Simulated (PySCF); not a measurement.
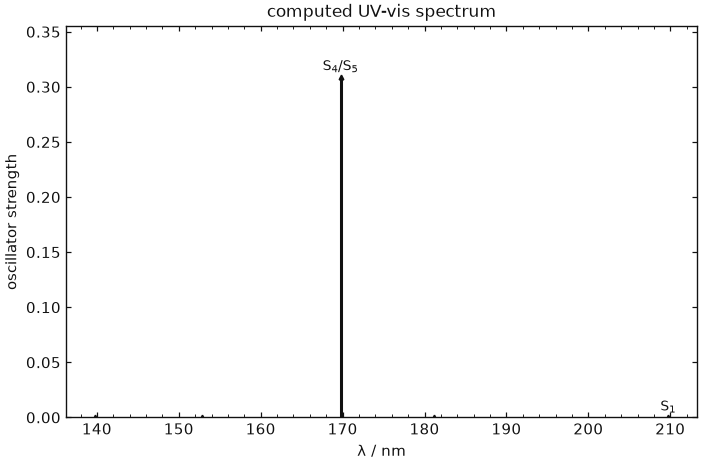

Vertical TDDFT excitations, CAM-B3LYP/def2-SVPD in PySCF, at a GFN2-xTB geometry (no frequency check), gas phase. Only the first 8 singlet excitations are included. States within 0.01 eV of each other are merged, with their strengths summed.

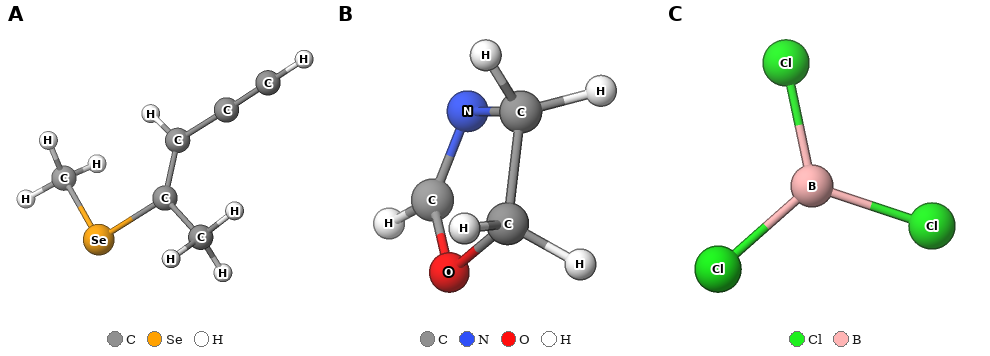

**Which molecule gives this spectrum? The candidates are drawn in the second picture.**

Structure C, BCl₃, SMILES ClB(Cl)Cl. Its lowest singlet lies at 5.91 eV (f = 0.000) and the brightest of those computed is S4/S5 at 7.30 eV (170 nm), f = 0.309, mainly HOMO−1/HOMO−2 → LUMO.

Known limits of this run: the tight-binding geometry is rougher than a DFT one and adds to the error; core orbitals are frozen in the response.

Timing: 3 timed runs behind this (TDDFT CAM-B3LYP/def2-SVPD; inputs of 4 to 15 atoms) needed 3.6 to 38 s of wall time each, on one thread (processor not recorded).
